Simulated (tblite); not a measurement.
Run report: C$_{3}$H$_{9}$FSi, geometry relaxation

- system: C$_{3}$H$_{9}$FSi, SMILES C[Si](C)(C)F
- method: GFN2-xTB geometry optimisation, gas phase (tblite 0.8.0)

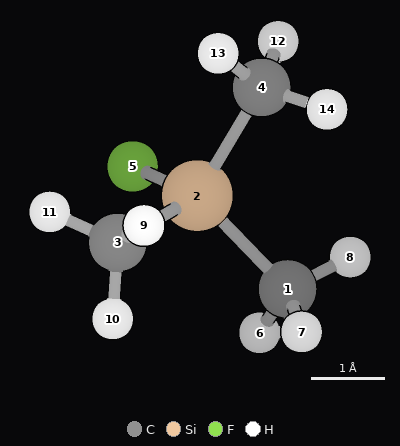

Figure 1. The structure as given in the input (ball-and-stick view, seen at a tilt; atoms are numbered from 1 in the order of the input). Bond lengths as drawn: C–H 1.03 to 1.06 Å, C–Si 1.84 to 1.85 Å and F–Si 1.66 Å.

Input file:
```
{"job": {"kind": "relax", "xc": "GFN2-xTB", "basis": "xTB"}, "charge": 0, "multiplicity": 1}
C     -1.365466     0.019124     1.136102
Si     0.404795    -0.167246     0.637832
C      0.567972     0.179434    -1.160987
C      1.420948     1.054335     1.585106
F      0.927344    -1.706485     0.971651
H     -1.854745    -0.902151     1.020908
H     -1.828431     0.715321     0.525995
H     -1.433473     0.297439     2.128266
H      0.774952     1.178276    -1.335441
H     -0.334111    -0.048829    -1.670539
H      1.342997    -0.394298    -1.542808
H      1.737066     0.640511     2.480772
H      2.229244     1.346481     0.993983
H      0.828775     1.911570     1.795989
```

The first line tells a small driver script what to run in tblite; the rest is the geometry in Å.

Machine: 1 CPU thread, shared host.

Command:
```bash
OMP_NUM_THREADS=1 python <driver script> task.json out
```

The program's output:
```
step      E/eV     max force
  0    -476.16965    2.059
  1    -476.44692    0.891
  2    -476.52226    0.581
  3    -476.55818    0.384
  4    -476.58769    0.342
  5    -476.61010    0.300
  6    -476.63495    0.461
  7    -476.65075    0.400
  8    -476.65778    0.202
  9    -476.65993    0.101
 10    -476.66164    0.143
 11    -476.66509    0.199
 12    -476.66992    0.212
 13    -476.67534    0.189
 14    -476.68019    0.195
 15    -476.68530    0.175
 16    -476.69104    0.194
 17    -476.69570    0.170
 18    -476.69758    0.095
 19    -476.69797    0.037
 20    -476.69810    0.034
 21    -476.69823    0.032
 22    -476.69834    0.025
 23    -476.69841    0.020
 24    -476.69849    0.026
 25    -476.69864    0.039
 26    -476.69891    0.057
 27    -476.69931    0.063
 28    -476.69977    0.064
 29    -476.70028    0.074
 30    -476.70091    0.076
 31    -476.70183    0.082
 32    -476.70307    0.100
 33    -476.70446    0.098
 34    -476.70588    0.102
 35    -476.70751    0.114
 36    -476.71012    0.147
 37    -476.71141    0.248
 38    -476.71344    0.228
 39    -476.71680    0.130
 40    -476.71737    0.063
 41    -476.71813    0.060
 42    -476.71866    0.062
 43    -476.71931    0.063
 44    -476.72105    0.074
 45    -476.72230    0.082
 46    -476.72286    0.048
 47    -476.72181    0.146
 48    -476.72334    0.037
 49    -476.72355    0.030
 50    -476.72390    0.027
 51    -476.72396    0.021
 52    -476.72402    0.019
 53    -476.72409    0.017
 54    -476.72416    0.014
 55    -476.72421    0.014
 56    -476.72425    0.013
 57    -476.72428    0.011
 58    -476.72430    0.008
```

Trajectory as extended XYZ (Å, eV, eV/Å), 16 of the 30 frames kept, from step=0 to step=58:
```
14
Properties=species:S:1:pos:R:3:forces:R:3 step=0 energy=-476.16965
C    -1.3655    0.0191    1.1361    0.6880  -0.9280  -0.3350
Si    0.4048   -0.1672    0.6378    0.3630  -1.2790   0.5900
C     0.5680    0.1794   -1.1610   -0.7970  -0.5690   0.1710
C     1.4209    1.0543    1.5851   -0.8180   0.0820  -0.4500
F     0.9273   -1.7065    0.9717   -0.2140   0.6310  -0.1570
H    -1.8547   -0.9022    1.0209   -0.8260  -1.1840  -0.1300
H    -1.8284    0.7153    0.5260   -0.9870   1.3430  -0.9710
H    -1.4335    0.2974    2.1283   -0.3330   0.6290   1.9320
H     0.7750    1.1783   -1.3354    0.4360   1.8890  -0.3450
H    -0.3341   -0.0488   -1.6705   -0.6870  -0.3280  -0.6030
H     1.3430   -0.3943   -1.5428    1.3260  -1.0010  -0.9620
H     1.7371    0.6405    2.4808    0.7740  -0.5700   1.6220
H     2.2292    1.3465    0.9940    1.4220   0.5390  -0.5870
H     0.8288    1.9116    1.7960   -0.3470   0.7450   0.2270
14
Properties=species:S:1:pos:R:3:forces:R:3 step=4 energy=-476.58769
C    -1.3930   -0.0037    1.1473   -0.0340  -0.0740   0.0310
Si    0.4134   -0.2017    0.6493   -0.1010   0.2230  -0.0750
C     0.5693    0.1695   -1.1945    0.0320  -0.0770  -0.0370
C     1.4342    1.0665    1.5976    0.0600  -0.0260   0.0340
F     0.9298   -1.7101    0.9715   -0.0100   0.0470  -0.0140
H    -1.9088   -0.9527    1.0196   -0.1850   0.1920   0.1140
H    -1.8623    0.7499    0.5107   -0.0500  -0.2150   0.2620
H    -1.4613    0.3165    2.1867   -0.2370  -0.1140  -0.1690
H     0.7877    1.2284   -1.3485   -0.0320  -0.2830  -0.0980
H    -0.3605   -0.0695   -1.7113    0.2890   0.0080  -0.1080
H     1.3841   -0.4255   -1.6009   -0.1350   0.1450  -0.2510
H     1.7759    0.6387    2.5366    0.1210   0.2360  -0.0300
H     2.2875    1.3724    0.9947    0.0230   0.0570   0.3090
H     0.8218    1.9450    1.8081    0.2610  -0.1200   0.0340
14
Properties=species:S:1:pos:R:3:forces:R:3 step=8 energy=-476.65778
C    -1.4178   -0.0250    1.1616    0.0790   0.0280  -0.0320
Si    0.4046   -0.1837    0.6428    0.0360   0.0170   0.0270
C     0.5819    0.1515   -1.2201   -0.0240  -0.0270   0.0560
C     1.4594    1.0666    1.6137   -0.0230  -0.0150  -0.0230
F     0.9274   -1.6982    0.9677   -0.0670   0.1870  -0.0380
H    -1.9734   -0.9495    1.0399    0.0390  -0.0030   0.0180
H    -1.8945    0.7312    0.5475   -0.1070   0.0150  -0.0430
H    -1.5200    0.3022    2.1909    0.0020  -0.1020   0.0690
H     0.7896    1.2052   -1.3765    0.0160   0.0110  -0.0880
H    -0.3300   -0.0827   -1.7587   -0.0300  -0.0360  -0.0320
H     1.3841   -0.4173   -1.6776    0.0460  -0.0170   0.0470
H     1.8176    0.6787    2.5612   -0.0400  -0.0700   0.0150
H     2.3262    1.3958    1.0501    0.0450  -0.0420  -0.0270
H     0.8628    1.9487    1.8243    0.0270   0.0540   0.0520
14
Properties=species:S:1:pos:R:3:forces:R:3 step=12 energy=-476.66992
C    -1.4149   -0.0166    1.1589   -0.1950  -0.0110   0.0680
Si    0.4027   -0.1578    0.6413   -0.1310   0.1360  -0.0980
C     0.5791    0.1483   -1.2211    0.0430   0.0700  -0.1600
C     1.4626    1.0711    1.6161    0.0660   0.0740   0.0690
F     0.9149   -1.6628    0.9612    0.0570  -0.1440   0.0440
H    -1.9609   -0.9482    1.0438    0.0760  -0.0620  -0.0810
H    -1.9225    0.7276    0.5470    0.0140  -0.0230   0.1320
H    -1.5218    0.2721    2.2023    0.0230   0.0590  -0.0630
H     0.7915    1.1990   -1.4037   -0.0300  -0.0160  -0.0440
H    -0.3296   -0.0949   -1.7668    0.0550  -0.0370   0.0320
H     1.3922   -0.4205   -1.6649   -0.0360  -0.0320   0.0710
H     1.8074    0.6623    2.5620   -0.0150  -0.0210  -0.0400
H     2.3377    1.3832    1.0513   -0.0130  -0.0150   0.0620
H     0.8793    1.9608    1.8394    0.0850   0.0220   0.0080
14
Properties=species:S:1:pos:R:3:forces:R:3 step=16 energy=-476.69104
C    -1.4486   -0.0137    1.1694    0.1640  -0.0860  -0.0570
Si    0.3735   -0.0841    0.6209    0.0740  -0.1390   0.0710
C     0.5836    0.1514   -1.2565   -0.0300  -0.0030   0.1550
C     1.4817    1.0899    1.6338   -0.1240  -0.0900  -0.0960
F     0.8950   -1.6012    0.9533   -0.0500   0.1340  -0.0300
H    -1.9367   -0.9723    1.0319    0.0060  -0.0710  -0.0900
H    -1.9965    0.7198    0.5878   -0.0560   0.0530   0.1030
H    -1.5382    0.2275    2.2229   -0.0230   0.1260   0.0070
H     0.7907    1.1898   -1.4871   -0.0150   0.0650  -0.0770
H    -0.3134   -0.1367   -1.7955    0.0120  -0.0100  -0.0310
H     1.4078   -0.4401   -1.6429   -0.0040  -0.0210   0.0360
H     1.7950    0.6289    2.5660   -0.0180  -0.0110  -0.0250
H     2.3766    1.3621    1.0822    0.0010   0.0190   0.0350
H     0.9472    2.0021    1.8805    0.0630   0.0360  -0.0010
14
Properties=species:S:1:pos:R:3:forces:R:3 step=20 energy=-476.69810
C    -1.4476   -0.0168    1.1685   -0.0070   0.0030   0.0070
Si    0.3680   -0.0687    0.6180    0.0080   0.0050   0.0040
C     0.5821    0.1564   -1.2554   -0.0060  -0.0010  -0.0070
C     1.4775    1.0907    1.6318    0.0240   0.0150   0.0090
F     0.8873   -1.5788    0.9502    0.0110  -0.0320   0.0000
H    -1.9185   -0.9839    1.0161   -0.0070   0.0140  -0.0140
H    -2.0177    0.7203    0.6113    0.0010  -0.0020   0.0170
H    -1.5378    0.2265    2.2232   -0.0070  -0.0060  -0.0050
H     0.7869    1.1903   -1.5165   -0.0120  -0.0110  -0.0030
H    -0.3069   -0.1488   -1.7994    0.0000  -0.0050  -0.0060
H     1.4088   -0.4465   -1.6207    0.0060   0.0200   0.0120
H     1.7825    0.6138    2.5588   -0.0180  -0.0040   0.0070
H     2.3816    1.3533    1.0909    0.0150  -0.0010  -0.0060
H     0.9716    2.0156    1.8900   -0.0060   0.0050  -0.0150
14
Properties=species:S:1:pos:R:3:forces:R:3 step=24 energy=-476.69849
C    -1.4479   -0.0169    1.1694    0.0050   0.0040  -0.0010
Si    0.3693   -0.0679    0.6189   -0.0060  -0.0100  -0.0030
C     0.5806    0.1561   -1.2559    0.0010   0.0000   0.0070
C     1.4808    1.0925    1.6324   -0.0150  -0.0160  -0.0130
F     0.8881   -1.5807    0.9492   -0.0030   0.0180  -0.0070
H    -1.9198   -0.9825    1.0120   -0.0010   0.0000  -0.0040
H    -2.0202    0.7210    0.6167    0.0100   0.0180  -0.0090
H    -1.5403    0.2242    2.2240    0.0040  -0.0180   0.0150
H     0.7837    1.1890   -1.5204   -0.0140   0.0120   0.0070
H    -0.3061   -0.1518   -1.8020    0.0010  -0.0150   0.0050
H     1.4109   -0.4432   -1.6178    0.0090   0.0000   0.0000
H     1.7786    0.6130    2.5606    0.0000   0.0160   0.0020
H     2.3863    1.3525    1.0920    0.0030  -0.0080   0.0150
H     0.9738    2.0180    1.8877    0.0080  -0.0020  -0.0140
14
Properties=species:S:1:pos:R:3:forces:R:3 step=28 energy=-476.69977
C    -1.4487   -0.0138    1.1735    0.0220  -0.0170  -0.0150
Si    0.3673   -0.0700    0.6182    0.0420   0.0250   0.0320
C     0.5759    0.1560   -1.2555    0.0080  -0.0020   0.0160
C     1.4846    1.0904    1.6270   -0.0100   0.0100   0.0240
F     0.8921   -1.5830    0.9421   -0.0270   0.0420  -0.0050
H    -1.9231   -0.9734    0.9924   -0.0250  -0.0230   0.0010
H    -2.0155    0.7365    0.6315    0.0150   0.0250   0.0130
H    -1.5442    0.2025    2.2336    0.0160  -0.0050  -0.0130
H     0.7585    1.1910   -1.5253   -0.0110   0.0180   0.0160
H    -0.3014   -0.1732   -1.8037    0.0090  -0.0290  -0.0020
H     1.4229   -0.4275   -1.6037    0.0020  -0.0040  -0.0410
H     1.7615    0.6224    2.5673    0.0050  -0.0020   0.0050
H     2.4039    1.3419    1.1051   -0.0260  -0.0550  -0.0190
H     0.9841    2.0237    1.8644   -0.0190   0.0170  -0.0120
14
Properties=species:S:1:pos:R:3:forces:R:3 step=30 energy=-476.70091
C    -1.4457   -0.0123    1.1749   -0.0180  -0.0260  -0.0100
Si    0.3704   -0.0749    0.6210   -0.0150   0.0440  -0.0110
C     0.5729    0.1552   -1.2516    0.0180   0.0060  -0.0250
C     1.4854    1.0879    1.6233    0.0130   0.0460   0.0560
F     0.8949   -1.5864    0.9364   -0.0060  -0.0230   0.0200
H    -1.9304   -0.9647    0.9781   -0.0080   0.0030  -0.0080
H    -2.0026    0.7527    0.6401    0.0310  -0.0090   0.0560
H    -1.5442    0.1854    2.2393    0.0230   0.0130  -0.0480
H     0.7358    1.1950   -1.5196   -0.0130  -0.0170   0.0120
H    -0.2978   -0.1908   -1.8021    0.0350  -0.0170   0.0180
H     1.4320   -0.4127   -1.5984   -0.0200   0.0180  -0.0440
H     1.7491    0.6340    2.5737    0.0010  -0.0130   0.0260
H     2.4130    1.3290    1.1121   -0.0240  -0.0590  -0.0420
H     0.9852    2.0261    1.8397   -0.0150   0.0350   0.0010
14
Properties=species:S:1:pos:R:3:forces:R:3 step=34 energy=-476.70588
C    -1.4424   -0.0154    1.1780   -0.0140   0.0290   0.0100
Si    0.3729   -0.0714    0.6250   -0.0200  -0.0630  -0.0230
C     0.5672    0.1541   -1.2481    0.0040  -0.0070  -0.0270
C     1.4902    1.0911    1.6253   -0.0230  -0.0170  -0.0190
F     0.8966   -1.5866    0.9207    0.0120  -0.0450   0.0540
H    -1.9543   -0.9393    0.9199    0.0180   0.0510  -0.0170
H    -1.9689    0.8052    0.6996   -0.0330  -0.0290  -0.0060
H    -1.5422    0.1219    2.2507    0.0400  -0.0230   0.0100
H     0.6518    1.2021   -1.5194    0.0010  -0.0370  -0.0360
H    -0.2700   -0.2661   -1.7989   -0.0040   0.0290   0.0310
H     1.4624   -0.3578   -1.5901    0.0220   0.0580  -0.0250
H     1.7023    0.6686    2.6039   -0.0380   0.0560   0.0030
H     2.4451    1.2634    1.1353   -0.0510  -0.0020  -0.0070
H     1.0071    2.0539    1.7649    0.0860   0.0010   0.0550
14
Properties=species:S:1:pos:R:3:forces:R:3 step=38 energy=-476.71344
C    -1.4399   -0.0119    1.1876    0.0910   0.0080   0.0050
Si    0.3672   -0.0783    0.6207    0.1720   0.0780   0.1280
C     0.5592    0.1465   -1.2532    0.0780   0.0410   0.1060
C     1.4886    1.0913    1.6245   -0.0450  -0.0300  -0.0250
F     0.8993   -1.5944    0.9154   -0.0340   0.0660   0.0320
H    -1.9963   -0.8476    0.7833   -0.0770  -0.1160   0.0070
H    -1.9264    0.8926    0.8523   -0.0720   0.1610  -0.0680
H    -1.5240   -0.0387    2.2681    0.0030  -0.0680   0.0550
H     0.4648    1.1802   -1.5578   -0.0420   0.1280   0.0010
H    -0.1931   -0.4202   -1.7826   -0.1020  -0.1090  -0.1330
H     1.5320   -0.1984   -1.5873    0.0360  -0.0520  -0.0020
H     1.5763    0.7757    2.6619    0.0030  -0.0620  -0.0870
H     2.4860    1.1125    1.1963    0.0490  -0.0130   0.0500
H     1.1240    2.1142    1.6378   -0.0610  -0.0310  -0.0700
14
Properties=species:S:1:pos:R:3:forces:R:3 step=42 energy=-476.71866
C    -1.4379   -0.0088    1.1891   -0.0330   0.0020  -0.0020
Si    0.3727   -0.0742    0.6252   -0.0180   0.0130  -0.0200
C     0.5569    0.1469   -1.2508    0.0120   0.0250  -0.0350
C     1.4912    1.0909    1.6216    0.0320   0.0340   0.0060
F     0.8990   -1.5905    0.9131   -0.0020  -0.0020   0.0580
H    -2.0028   -0.8375    0.7687    0.0180   0.0240   0.0310
H    -1.9200    0.9104    0.8676    0.0100  -0.0250   0.0330
H    -1.5243   -0.0665    2.2718    0.0040  -0.0030  -0.0610
H     0.4368    1.1818   -1.5588   -0.0100  -0.0360   0.0220
H    -0.1838   -0.4437   -1.7849    0.0500   0.0230  -0.0030
H     1.5406   -0.1809   -1.5804   -0.0590   0.0100   0.0060
H     1.5599    0.7849    2.6624    0.0000  -0.0310  -0.0430
H     2.4974    1.0945    1.2114    0.0140   0.0060   0.0440
H     1.1319    2.1161    1.6110   -0.0170  -0.0380  -0.0360
14
Properties=species:S:1:pos:R:3:forces:R:3 step=46 energy=-476.72286
C    -1.4366   -0.0030    1.1893    0.0120  -0.0220   0.0120
Si    0.3742   -0.0757    0.6223   -0.0080   0.0220  -0.0170
C     0.5524    0.1483   -1.2540   -0.0110  -0.0230  -0.0090
C     1.4978    1.0902    1.6124    0.0100  -0.0200  -0.0010
F     0.8968   -1.5888    0.9425   -0.0240   0.0420   0.0010
H    -2.0252   -0.7810    0.7127   -0.0060  -0.0070  -0.0360
H    -1.9015    0.9504    0.9563    0.0330  -0.0200   0.0090
H    -1.5147   -0.1570    2.2612   -0.0020   0.0270   0.0270
H     0.3336    1.1629   -1.5715    0.0080  -0.0030   0.0290
H    -0.1247   -0.5131   -1.7856   -0.0210  -0.0140  -0.0240
H     1.5592   -0.0918   -1.5826    0.0200   0.0180   0.0110
H     1.4936    0.8306    2.6667   -0.0200   0.0040   0.0220
H     2.5266    1.0252    1.2708    0.0100   0.0100  -0.0190
H     1.1864    2.1264    1.5262   -0.0010  -0.0140  -0.0050
14
Properties=species:S:1:pos:R:3:forces:R:3 step=50 energy=-476.72390
C    -1.4341   -0.0050    1.1911   -0.0120   0.0050   0.0070
Si    0.3743   -0.0756    0.6201    0.0030  -0.0020   0.0140
C     0.5492    0.1454   -1.2555    0.0050   0.0010  -0.0090
C     1.5008    1.0872    1.6094   -0.0030   0.0100   0.0090
F     0.8938   -1.5854    0.9508   -0.0010  -0.0160  -0.0040
H    -2.0337   -0.7591    0.6882    0.0170   0.0110   0.0140
H    -1.8853    0.9613    0.9883    0.0090  -0.0020  -0.0070
H    -1.5120   -0.1837    2.2597   -0.0070  -0.0110  -0.0030
H     0.2976    1.1542   -1.5681   -0.0010  -0.0130  -0.0010
H    -0.1063   -0.5381   -1.7879    0.0120   0.0080  -0.0160
H     1.5662   -0.0561   -1.5810   -0.0160   0.0020   0.0060
H     1.4678    0.8507    2.6698    0.0030   0.0120  -0.0240
H     2.5356    1.0026    1.2885   -0.0210  -0.0020   0.0030
H     1.2040    2.1250    1.4934    0.0130  -0.0030   0.0110
14
Properties=species:S:1:pos:R:3:forces:R:3 step=54 energy=-476.72416
C    -1.4331   -0.0037    1.1932    0.0010   0.0000  -0.0060
Si    0.3746   -0.0771    0.6206   -0.0040  -0.0010  -0.0100
C     0.5481    0.1442   -1.2564   -0.0040   0.0020   0.0010
C     1.5004    1.0875    1.6079    0.0000   0.0080  -0.0010
F     0.8920   -1.5871    0.9560   -0.0020  -0.0010  -0.0130
H    -2.0364   -0.7452    0.6771    0.0030  -0.0020   0.0050
H    -1.8784    0.9684    1.0056    0.0100  -0.0040   0.0080
H    -1.5111   -0.2033    2.2580   -0.0130   0.0040   0.0000
H     0.2764    1.1474   -1.5698   -0.0020  -0.0040   0.0040
H    -0.0926   -0.5512   -1.7914    0.0130   0.0020  -0.0020
H     1.5690   -0.0353   -1.5816   -0.0060  -0.0060   0.0090
H     1.4535    0.8642    2.6697    0.0050  -0.0010   0.0070
H     2.5368    0.9873    1.2990    0.0030  -0.0040   0.0000
H     1.2187    2.1274    1.4789   -0.0030   0.0070  -0.0050
14
Properties=species:S:1:pos:R:3:forces:R:3 step=58 energy=-476.72430
C    -1.4320   -0.0041    1.1946   -0.0040  -0.0010   0.0040
Si    0.3748   -0.0793    0.6210   -0.0010   0.0020   0.0030
C     0.5464    0.1435   -1.2557    0.0050   0.0020  -0.0020
C     1.5003    1.0880    1.6069    0.0020  -0.0020   0.0030
F     0.8917   -1.5900    0.9530    0.0030  -0.0020  -0.0070
H    -2.0376   -0.7396    0.6726   -0.0030   0.0040   0.0030
H    -1.8706    0.9719    1.0133   -0.0050  -0.0020   0.0010
H    -1.5147   -0.2095    2.2581    0.0010   0.0010  -0.0050
H     0.2665    1.1448   -1.5674    0.0010  -0.0010  -0.0030
H    -0.0856   -0.5566   -1.7945    0.0010  -0.0010   0.0080
H     1.5694   -0.0274   -1.5784    0.0030   0.0030   0.0030
H     1.4487    0.8715    2.6702    0.0010   0.0020  -0.0050
H     2.5379    0.9818    1.3032   -0.0030   0.0000  -0.0010
H     1.2227    2.1284    1.4699    0.0000  -0.0060  -0.0030
```

Results in brief:

| quantity | value |
| --- | --- |
| outcome | converged |
| total energy | −476.7243 eV |
| wall time | 0.73 s |
| peak memory | 0.18 GiB |

Hardware: one thread of Intel Xeon 6975P-C. The machine was shared with other jobs.
